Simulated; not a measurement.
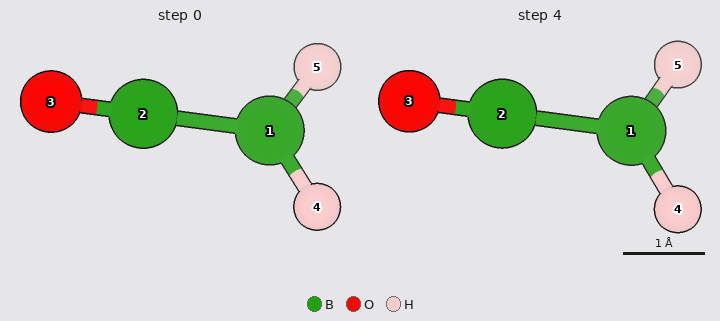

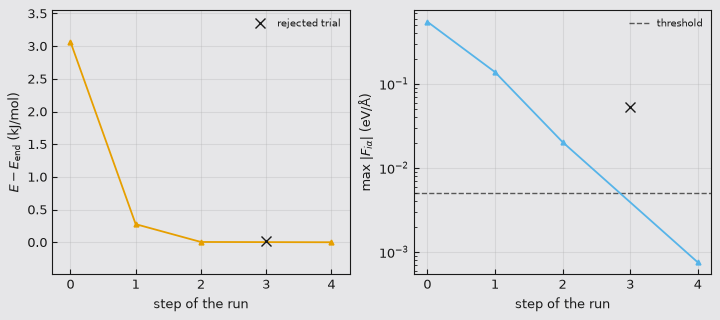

First and last geometry of a relaxation of B$_{2}$H$_{2}$O, with the history of the run. A ball-and-stick model, seen at a tilt.

These are results of an electronic-structure code, RKS PBE0-D4/def2-TZVP, not measurements.

Input
```yaml
crystal:
  periodic: [false, false, false]
  atoms:
    - {symbol: B, position_ang: [-0.365520, 0.383760, -0.370260]}
    - {symbol: B, position_ang: [0.557220, -0.586010, 0.569290]}
    - {symbol: O, position_ang: [1.233410, -1.294300, 1.250880]}
    - {symbol: H, position_ang: [-0.935350, -0.027850, -1.305150]}
    - {symbol: H, position_ang: [-0.489750, 1.524400, -0.144760]}
basis:
  gaussian: {orbitals: def2-TZVP}
hamiltonian: {xc: pbe0, dispersion: d4}
relax: {f_tol: 0.005, max_steps: 200}
```

Command:
```bash
dft run in.yaml --threads 2 --pin off --events-out ev --progress --plain --max-ram 4352MiB
```

**What do the curves and the structures tell?**

It converged. The largest moves after the best rigid fit, 0.035 Å, are those of H4 and H5. By element the largest moves are H 0.035 Å, O 0.023 Å, B 0.022 Å. Near-neighbour distances that change, for instance: B1–B2 1.635 → 1.670 Å, B1–H4 1.170 → 1.191 Å, B2–O3 1.193 → 1.203 Å. Bond angles that change, for instance: H4–B1–H5 116.5° → 119.4°. After 3 accepted moves (4 points after the start) the energy has fallen by 3.07 kJ/mol. The largest force component goes from 0.55 to 0.00076 eV/Å. The line search rejected the trial step at point 3 of the run, counted from 0.

Timing: the PBE0-D4/def2-TZVP relaxation behind this (5 atoms in its input) needed 4.7 s of wall time on 2 threads of Arm Neoverse V2. The host was shared with other jobs. The program was a development build.
